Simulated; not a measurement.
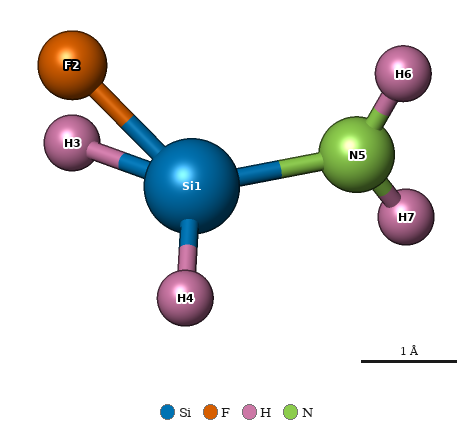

Figure 1. The structure as given in the input (ball-and-stick view, seen at an oblique angle; atoms are numbered from 1 in the order of the input). Bond lengths as drawn: F–Si 1.79 Å, H–N 1.06 Å, H–Si 1.46 to 1.66 Å and N–Si 1.82 Å.

## Run report: SiNH$_{4}$F, geometry relaxation

- system: SiNH$_{4}$F
- method: RKS CAM-B3LYP/def2-SVP

The input holds or restrains some coordinates. It belongs to a series of runs on one base structure; here: pulled along the bonds that form and break, towards end B. Figures and captions count atoms from 1; the log counts them from 0 in places.

### The program's output
```
The last accepted step is kept in [file] (removed where the run ends without a failure and the disk answers)
Engine: dft, x86_64-unknown-linux-gnu
Functional definition: CAM-B3LYP
  parameter alpha = 0.19
  parameter beta = 0.46
  parameter omega = 0.33/bohr
  parameter ac = 0.81
  exchange = (1 - alpha - beta)*b88_x + beta*b88_x_sr(omega) + alpha*exact_x + beta*exact_x_lr(omega)
  correlation = (1 - ac)*vwn5_c + ac*lyp_c
691 factors; integrals over basis functions are off by at most 3.3e-4 eV
243 factors; integrals over basis functions are off by at most 8.9e-7 eV
mean field evaluation 1: about -12134.5568 eV, gradient 5.3e1 eV
mean field evaluation 2: about -12131.0128 eV, gradient 6.9e1 eV
mean field evaluation 4: about -12139.8283 eV, gradient 3.3e0 eV
mean field evaluation 8: about -12139.8550 eV, gradient 1.8e-1 eV
mean field evaluation 16: about -12139.8562 eV, gradient 7.1e-5 eV
mean field -12139.85618525 eV, -446.1314861179 hartree, gradient 7.1e-5 eV, S^2 0.000000; 0 other end points of the search recorded, 0 dependent functions left out
the calculation of the forces begins
reference -12139.85629322 eV, -446.1314900855 hartree; 17, 17 occupied and 49, 49 virtual orbitals, 691 factors
relax step   1: F+E_penalty+E_count = -12139.85618525 eV  Δ(F+E_penalty+E_count) = +0.000e0 eV  max|allowed force component| = 4.445e0 eV/Å  E_restraint = 31.91941851 eV  max|allowed force component, restraints' pulls added| = 4.227e1 eV/Å  Δτ_max = 0.0000 Å  (28 SCF iters, accepted)
  distance F 1 - H 2 = 1.2776 Å
  distance Si 0 - F 1 = 1.7899 Å
  distance Si 0 - H 2 = 1.6600 Å
these checks for a lower state are left out or cut short: starts, cluster_reference, orbital_swaps, neighbouring_geometries, increment
691 factors; integrals over basis functions are off by at most 4.2e-4 eV
243 factors; integrals over basis functions are off by at most 1.1e-6 eV
mean field -12138.87622635 eV, -446.0954732926 hartree, gradient 6.3e-5 eV, S^2 0.000000; 0 other end points of the search recorded, 0 dependent functions left out
[... from here on the field's lines of each further geometry are left out, up to the last ...]
relax step   2: F+E_penalty+E_count = -12138.87622635 eV  Δ(F+E_penalty+E_count) = +9.800e-1 eV  max|allowed force component| = 6.830e0 eV/Å  E_restraint = 17.03409568 eV  max|allowed force component, restraints' pulls added| = 2.611e1 eV/Å  Δτ_max = 0.1950 Å  (37 SCF iters, accepted)
relax step   3: F+E_penalty+E_count = -12138.21312381 eV  Δ(F+E_penalty+E_count) = +6.631e-1 eV  max|allowed force component| = 7.743e0 eV/Å  E_restraint = 6.66713459 eV  max|allowed force component, restraints' pulls added| = 1.652e1 eV/Å  Δτ_max = 0.1949 Å  (43 SCF iters, accepted)
relax step   4: F+E_penalty+E_count = -12138.99463577 eV  Δ(F+E_penalty+E_count) = -7.815e-1 eV  max|allowed force component| = 6.777e0 eV/Å  E_restraint = 0.95288902 eV  max|allowed force component, restraints' pulls added| = 8.608e0 eV/Å  Δτ_max = 0.1946 Å  (35 SCF iters, accepted)
relax step   5: F+E_penalty+E_count = -12140.22732010 eV  Δ(F+E_penalty+E_count) = -1.233e0 eV  max|allowed force component| = 3.044e0 eV/Å  E_restraint = 0.02515359 eV  max|allowed force component, restraints' pulls added| = 2.846e0 eV/Å  Δτ_max = 0.1967 Å  (32 SCF iters, accepted)
relax step   6: F+E_penalty+E_count = -12141.06125002 eV  Δ(F+E_penalty+E_count) = -8.339e-1 eV  max|allowed force component| = 1.613e0 eV/Å  E_restraint = 0.01222507 eV  max|allowed force component, restraints' pulls added| = 2.130e0 eV/Å  Δτ_max = 0.2000 Å  (32 SCF iters, accepted)
relax step   7: F+E_penalty+E_count = -12141.46254580 eV  Δ(F+E_penalty+E_count) = -4.013e-1 eV  max|allowed force component| = 2.014e0 eV/Å  E_restraint = 0.05416450 eV  max|allowed force component, restraints' pulls added| = 2.987e0 eV/Å  Δτ_max = 0.1945 Å  (30 SCF iters, accepted)
relax step   8: F+E_penalty+E_count = -12141.63344764 eV  Δ(F+E_penalty+E_count) = -1.709e-1 eV  max|allowed force component| = 1.845e0 eV/Å  E_restraint = 0.00835968 eV  max|allowed force component, restraints' pulls added| = 1.845e0 eV/Å  Δτ_max = 0.1947 Å  (30 SCF iters, accepted)
relax step   9: F+E_penalty+E_count = -12141.80500689 eV  Δ(F+E_penalty+E_count) = -1.716e-1 eV  max|allowed force component| = 1.066e0 eV/Å  E_restraint = 0.00348746 eV  max|allowed force component, restraints' pulls added| = 1.066e0 eV/Å  Δτ_max = 0.2000 Å  (29 SCF iters, accepted)
relax step  10: F+E_penalty+E_count = -12141.85243134 eV  Δ(F+E_penalty+E_count) = -4.742e-2 eV  max|allowed force component| = 6.804e-1 eV/Å  E_restraint = 0.01011152 eV  max|allowed force component, restraints' pulls added| = 1.334e0 eV/Å  Δτ_max = 0.1760 Å  (29 SCF iters, accepted)
relax step  11: F+E_penalty+E_count = -12141.87912679 eV  Δ(F+E_penalty+E_count) = -2.670e-2 eV  max|allowed force component| = 6.464e-1 eV/Å  E_restraint = 0.00880051 eV  max|allowed force component, restraints' pulls added| = 1.205e0 eV/Å  Δτ_max = 0.0960 Å  (29 SCF iters, accepted)
relax step  12: F+E_penalty+E_count = -12141.82051708 eV  Δ(F+E_penalty+E_count) = +5.861e-2 eV  max|allowed force component| = 6.639e-1 eV/Å  E_restraint = 0.00128440 eV  max|allowed force component, restraints' pulls added| = 6.220e-1 eV/Å  Δτ_max = 0.1838 Å  (28 SCF iters, rejected (line search))
the calculation of the forces begins
reference -12141.91426990 eV, -446.2071193339 hartree; 17, 17 occupied and 49, 49 virtual orbitals, 692 factors
relax step  13: F+E_penalty+E_count = -12141.91416316 eV  Δ(F+E_penalty+E_count) = -3.504e-2 eV  max|allowed force component| = 2.058e-1 eV/Å  E_restraint = 0.00062703 eV  max|allowed force component, restraints' pulls added| = 1.382e-1 eV/Å  Δτ_max = 0.0657 Å  (26 SCF iters, accepted)
  distance F 1 - H 2 = 0.9260 Å
  distance Si 0 - F 1 = 2.7879 Å
  distance Si 0 - H 2 = 2.6590 Å
```

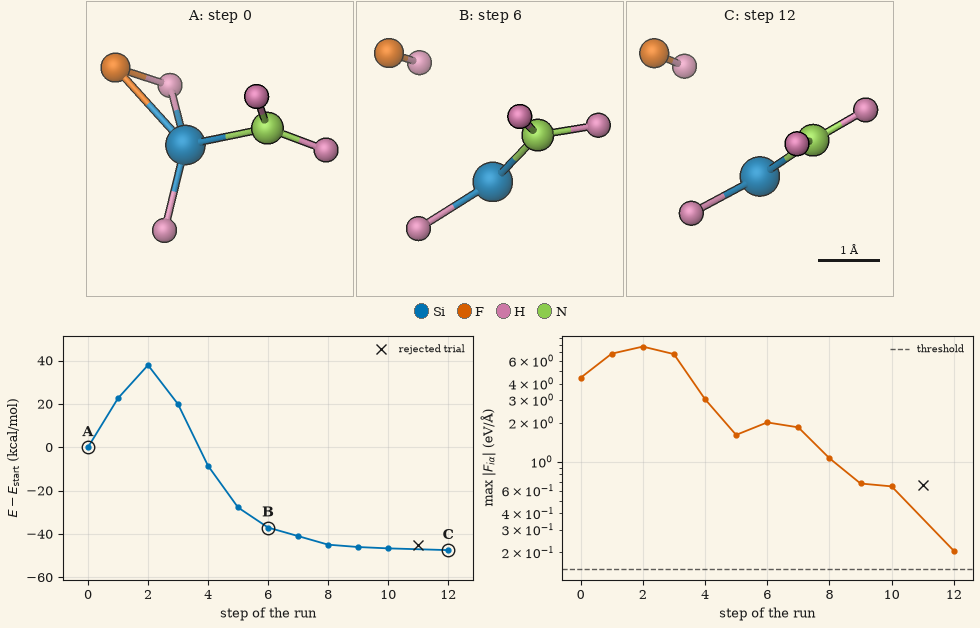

Figure 2. Frames of the restrained relaxation (ball-and-stick view, seen at a tilt) above the curves, on which the letters mark them (the first geometry is step 0 here and step 1 in the log).

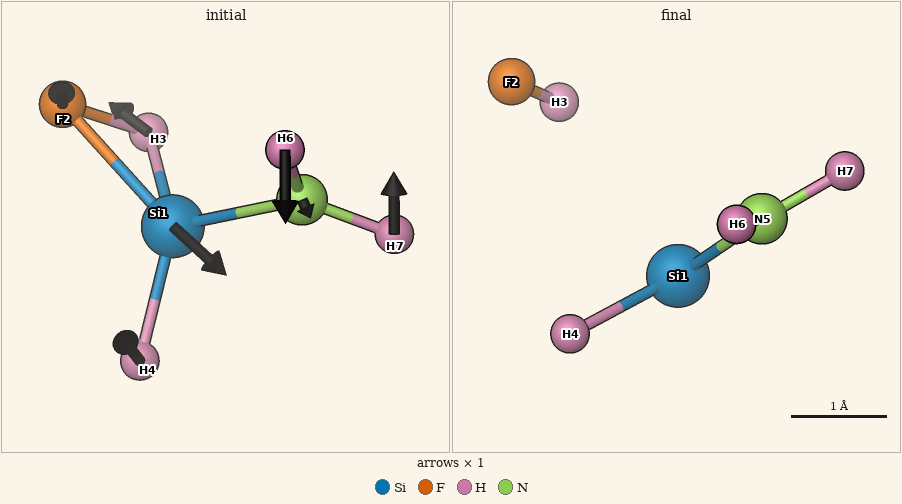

Figure 3. Before (left) and after (right) the restrained relaxation, at one scale (ball-and-stick view, seen at a tilt). The black arrows give the displacements, at true length. The largest moves after the best rigid fit, 0.79 Å, are those of Si1 and H6. By element the largest moves are H 0.79 Å, Si 0.79 Å, F 0.48 Å, N 0.22 Å. Among the contacts that change: Si1–H3 1.660 → 2.659 Å, Si1–F2 1.790 → 2.788 Å, F2–H3 1.278 → 0.926 Å, Si1–N5 1.819 → 1.709 Å. New bonds form: F2–H3 (1.28 → 0.93 Å). Bonds break: Si1–F2 (1.79 → 2.79 Å), Si1–H3 (1.66 → 2.66 Å). Among the angles that change: H4–Si1–N5 109.5° → 96.1°, H6–N5–H7 120.0° → 111.6°, Si1–N5–H6 120.0° → 126.5°. Over 12 geometry steps the energy falls by 47.5 kcal/mol. Largest force component: 4.4 eV/Å at the start, 0.21 eV/Å at the end. The line search rejected the trial step at point 11 (counted from 0) and went back. (Atoms are counted from 1 in the order of the input.)

```
692 factors; integrals over basis functions are off by at most 9.2e-4 eV
243 factors; integrals over basis functions are off by at most 1.2e-6 eV
mean field -12141.91416316 eV, -446.2071154111 hartree, gradient 5.2e-5 eV, S^2 0.000000; 1 other end points of the search recorded, 0 dependent functions left out
the calculation of the forces begins
reference -12141.91426990 eV, -446.2071193339 hartree; 17, 17 occupied and 49, 49 virtual orbitals, 692 factors
Total energy: -12141.91426990 eV, -446.2071193339 hartree
Atom 0 at    -0.119522     0.070404    -0.782375 Å, force     0.101341     0.113370     0.128001 eV/Å
Atom 1 at     1.513311     0.020008     1.476785 Å, force    -0.141708    -0.035175     0.137059 eV/Å
Atom 2 at     2.058224     0.157503     0.740778 Å, force     0.083463     0.036957    -0.205790 eV/Å
Atom 3 at    -1.139655     0.859046     0.039096 Å, force     0.021047    -0.052682    -0.056146 eV/Å
Atom 4 at    -0.976157    -1.407714    -0.764239 Å, force    -0.138204    -0.031409     0.040691 eV/Å
Atom 5 at    -1.857194    -1.590836    -0.291888 Å, force     0.037681     0.024658    -0.003430 eV/Å
Atom 6 at    -0.619507    -2.237912    -1.223658 Å, force     0.036381    -0.055720    -0.040384 eV/Å
Dipole moment:    -0.024537    -0.329438    -0.170975 e Å
```

### Trajectory as extended XYZ (Å, eV, eV/Å), 13 frames, from step=1 to step=13
```
7
Properties=species:S:1:pos:R:3:forces:R:3 step=1 energy=-12139.85619
Si    0.0000    0.0000    0.0000    3.7359  -2.2657  -2.8187
F     0.9996    0.0000    1.4848   -3.3110  -0.0989   4.2940
H     1.6189    0.0000    0.3673   -0.0661   0.1040  -4.4453
H    -0.6877    1.1914   -0.4862   -0.8438   0.6621   1.0091
N    -0.8572   -1.4851   -0.6061   -0.2072   0.5353   1.6619
H    -1.3922   -2.1014    0.0704    0.7249   0.7814  -1.6979
H    -0.8219   -1.7344   -1.6357   -0.0327   0.2819   1.9968
7
Properties=species:S:1:pos:R:3:forces:R:3 step=2 energy=-12138.87623
Si   -0.1524   -0.0065   -0.1215    6.8299  -2.1292  -1.2036
F     1.0733   -0.0010    1.5268   -1.6102  -0.0720   0.6081
H     1.7362    0.0009    0.4463   -2.1540   0.0748  -1.4079
H    -0.7101    1.2118   -0.4872   -2.1282   1.9710   0.7103
N    -0.8732   -1.4983   -0.6076   -1.0495  -0.0758   1.0949
H    -1.3906   -2.1002    0.0609    0.1352   0.2614  -1.2390
H    -0.8238   -1.7362   -1.6232   -0.0232  -0.0303   1.4372
7
Properties=species:S:1:pos:R:3:forces:R:3 step=3 energy=-12138.21312
Si   -0.2780   -0.0195   -0.2700    7.7427  -0.7142  -1.3577
F     1.1885   -0.0004    1.5585    1.1480  -0.0168  -1.7347
H     1.7979    0.0025    0.5557   -2.9866   0.0132   1.7772
H    -0.7393    1.2381   -0.4828   -3.2413   2.9795   0.7406
N    -0.8915   -1.5096   -0.6079   -2.2108  -1.6260   0.4073
H    -1.3932   -2.1004    0.0538   -0.4644  -0.2563  -0.7761
H    -0.8249   -1.7402   -1.6127    0.0124  -0.3795   0.9435
7
Properties=species:S:1:pos:R:3:forces:R:3 step=4 energy=-12138.99464
Si   -0.3472   -0.0225   -0.4518    6.7769   0.8396  -2.2286
F     1.3355    0.0028    1.5590    0.8029   0.0154  -0.9994
H     1.8412    0.0046    0.7188   -1.3370  -0.0101   1.0754
H    -0.8027    1.2869   -0.4648   -3.1596   2.2914   1.4248
N    -0.9294   -1.5321   -0.6130   -2.2078  -1.5700   0.5511
H    -1.4092   -2.1101    0.0497   -1.0170  -0.7383  -0.2701
H    -0.8288   -1.7591   -1.6034    0.1414  -0.8279   0.4469
7
Properties=species:S:1:pos:R:3:forces:R:3 step=5 energy=-12140.22732
Si   -0.2889    0.0171   -0.6354    3.0443  -0.3262  -1.8643
F     1.3930    0.0044    1.5720   -0.7253   0.0244   0.7876
H     1.8996    0.0051    0.8087    0.4660  -0.0133  -0.9768
H    -0.8924    1.3417   -0.3979   -1.7128   0.2775   1.4045
N    -0.9737   -1.5598   -0.6176   -0.1672   1.7975   0.4011
H    -1.4473   -2.1242    0.0558   -0.9455  -0.6188  -0.0645
H    -0.8309   -1.8138   -1.5912    0.0405  -1.1412   0.3125
7
Properties=species:S:1:pos:R:3:forces:R:3 step=6 energy=-12141.06125
Si   -0.2292    0.0269   -0.7885    1.4661   1.6129  -0.8861
F     1.3657   -0.1038    1.5296   -0.3201   0.0200   0.0959
H     1.9164    0.0291    0.7985    0.2049   0.0163  -0.3046
H    -1.0209    1.2422   -0.2814   -0.4323  -0.6138   0.7973
N    -0.9452   -1.4817   -0.6142   -0.0521   0.2127  -0.5735
H    -1.5142   -1.9401    0.0791   -0.5687  -0.3547  -0.2797
H    -0.7129   -1.9020   -1.5286   -0.2977  -0.8934   1.1507
7
Properties=species:S:1:pos:R:3:forces:R:3 step=7 energy=-12141.46255
Si   -0.1850    0.0925   -0.8599   -0.3090   0.1530   0.2211
F     1.3375   -0.0977    1.4825    1.1545   0.3037  -1.5345
H     1.9688    0.0279    0.7616   -1.1973  -0.2590   1.3647
H    -1.0702    1.1517   -0.1345    0.1245  -0.6548   0.1597
N    -0.9714   -1.4372   -0.6410    1.2667   0.2522  -1.7722
H    -1.6260   -1.8360    0.0298   -0.0370  -0.0481  -0.4523
H    -0.5941   -2.0306   -1.4439   -1.0025   0.2531   2.0137
7
Properties=species:S:1:pos:R:3:forces:R:3 step=8 energy=-12141.63345
Si   -0.1974    0.0904   -0.8291    0.2884   1.2726   0.1474
F     1.3892   -0.0391    1.4414    0.0451   0.0096  -0.1616
H     1.9770   -0.0233    0.7189   -0.0868   0.0205   0.0588
H    -1.1119    1.0764   -0.0524    0.0849  -0.5033  -0.0214
N    -0.9991   -1.3851   -0.6869    1.1843  -1.8448  -1.4250
H    -1.7354   -1.7579   -0.0841    0.1721   0.0134  -0.3826
H    -0.4628   -2.0909   -1.3133   -1.6882   1.0319   1.7844
7
Properties=species:S:1:pos:R:3:forces:R:3 step=9 energy=-12141.80501
Si   -0.1826    0.1079   -0.8255    0.2270   0.7060   0.3688
F     1.4332   -0.0094    1.4328    0.0145   0.0110  -0.0777
H     2.0015    0.0037    0.6968   -0.0417   0.0239   0.0007
H    -1.1407    0.9804    0.0119    0.0327  -0.2771  -0.1621
N    -0.9403   -1.4005   -0.6624   -0.1917  -1.0660  -0.6393
H    -1.8423   -1.6701   -0.2286    0.8905   0.1007  -0.3675
H    -0.4694   -2.1417   -1.2304   -0.9313   0.5016   0.8771
7
Properties=species:S:1:pos:R:3:forces:R:3 step=10 energy=-12141.85243
Si   -0.1435    0.0664   -0.7414   -0.0825  -0.2967   0.0397
F     1.5372    0.1044    1.4850    0.4522  -0.0847  -0.6804
H     2.0785    0.0632    0.7111   -0.5430   0.0799   0.6229
H    -1.1261    0.9090    0.0574   -0.1516  -0.0691  -0.0411
N    -1.0435   -1.4103   -0.8045    0.1951   0.5560   0.4170
H    -1.9205   -1.6663   -0.3359    0.4548   0.0877  -0.2643
H    -0.5226   -2.1961   -1.1772   -0.3250  -0.2731  -0.0938
7
Properties=species:S:1:pos:R:3:forces:R:3 step=11 energy=-12141.87913
Si   -0.1102    0.0445   -0.7668   -0.2269  -0.0381   0.2043
F     1.5220    0.0583    1.4939    0.4291   0.0585  -0.6464
H     2.0776    0.1510    0.7365   -0.4984  -0.0684   0.5713
H    -1.1110    0.8706    0.0371    0.0282   0.0032  -0.0274
N    -1.0281   -1.4086   -0.7698    0.4534  -0.3634  -0.2353
H    -1.9047   -1.6361   -0.2885    0.4179   0.0815  -0.2713
H    -0.5862   -2.2091   -1.2479   -0.6033   0.3267   0.4048
7
Properties=species:S:1:pos:R:3:forces:R:3 step=12 energy=-12141.82052 accepted=F
Si   -0.1427    0.1138   -0.7341    0.6639  -0.1114  -0.3758
F     1.5402    0.1081    1.4895   -0.0709  -0.0569   0.0909
H     2.0727    0.0574    0.7307   -0.0198   0.0653  -0.1253
H    -1.2354    0.8222    0.0519   -0.1032  -0.1373   0.0516
N    -0.9130   -1.4161   -0.8098   -0.5697  -0.1326   0.3122
H    -1.7927   -1.4926   -0.3135   -0.2083  -0.2490   0.0141
H    -0.6696   -2.3224   -1.2202    0.3080   0.6220   0.0322
7
Properties=species:S:1:pos:R:3:forces:R:3 step=13 energy=-12141.91416
Si   -0.1195    0.0704   -0.7824    0.1013   0.1134   0.1280
F     1.5133    0.0200    1.4768   -0.1417  -0.0352   0.1371
H     2.0582    0.1575    0.7408    0.0835   0.0370  -0.2058
H    -1.1397    0.8590    0.0391    0.0210  -0.0527  -0.0561
N    -0.9762   -1.4077   -0.7642   -0.1382  -0.0314   0.0407
H    -1.8572   -1.5908   -0.2919    0.0377   0.0247  -0.0034
H    -0.6195   -2.2379   -1.2237    0.0364  -0.0557  -0.0404
```

The run was set up as follows.

### The input
```yaml
crystal:
  periodic: [false, false, false]
  atoms:
    - { symbol: Si, position_ang: [0.0, 0.0, 0.0] }
    - { symbol: F, position_ang: [0.9996, 0.0, 1.4848] }
    - { symbol: H, position_ang: [1.6189, 0.0, 0.3673] }
    - { symbol: H, position_ang: [-0.6877, 1.1914, -0.4862] }
    - { symbol: "N", position_ang: [-0.8572, -1.4851, -0.6061] }
    - { symbol: H, position_ang: [-1.3922, -2.1014, 0.0704] }
    - { symbol: H, position_ang: [-0.8219, -1.7344, -1.6357] }
basis:
  gaussian: { orbitals: def2-SVP }
hamiltonian:
  xc: cam_b3lyp
relax:
  f_tol: 0.15
  max_steps: 25
  restrain:
    - { distance: [1, 2], at: 0.92, k: 30.0 }
    - { distance: [0, 1], at: 2.79, k: 30.0 }
    - { distance: [0, 2], at: 2.66, k: 30.0 }
```

Run as:
```bash
dft run input.yaml --threads 1 --pin off --max-ram 2048MiB --backend cpu --events-out ev --progress --plain --runs-dir out
```

### Key numbers

```json
{"quantity": "outcome", "value": "converged under the restraints of the input"}
{"quantity": "total energy", "value": "−12141.9143 eV"}
{"quantity": "mean-field energy", "value": "−12141.9143 eV"}
{"quantity": "largest force (length of the vector) at the end, held atoms and coordinates included", "value": "0.225 eV/Å"}
{"quantity": "hardware", "value": "1 thread of Intel Xeon (Sapphire Rapids), 32 GiB of memory available, shared host"}
{"quantity": "wall time", "value": "15 s"}
{"quantity": "peak memory", "value": "0.16 GiB"}
```
